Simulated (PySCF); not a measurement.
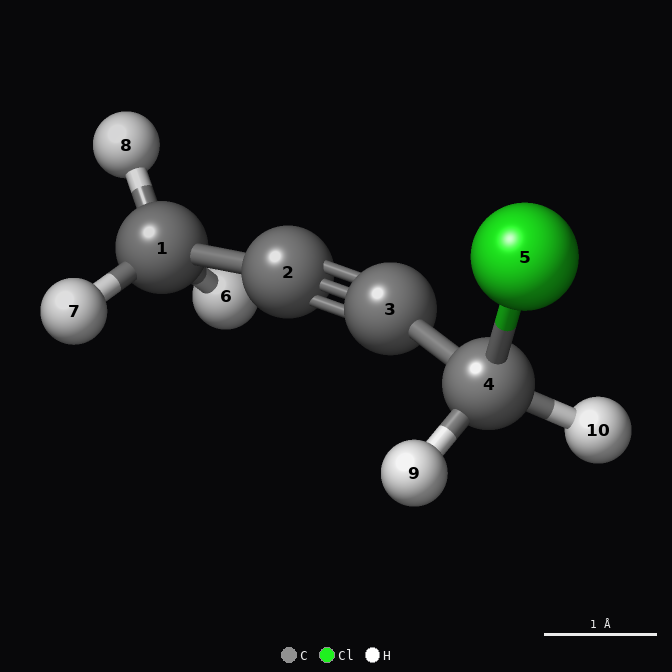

The view is orthographic, and the bar gives the scale. Geometry: a frame of a GFN2-xTB molecular-dynamics simulation, not a minimum.

Write Cartesian coordinates in Å in the frame of the picture: x to the right, y up, z towards the viewer, origin at the mean of the atomic positions.

```xyz
10
C4H5Cl
C   -1.50   0.58  -1.33
C   -0.37   0.36  -0.45
C    0.55   0.03   0.23
C    1.43  -0.64   1.21
Cl   1.75   0.50   2.61
H   -0.93   0.15  -2.13
H   -2.29   0.01  -0.83
H   -1.82   1.50  -1.71
H    0.76  -1.44   1.57
H    2.41  -1.06   0.82
```

Cost: the PBE0/pcSseg-1 NMR shielding run behind this (10 atoms in its input) needed 15 s (wall time) on one thread (processor not recorded).
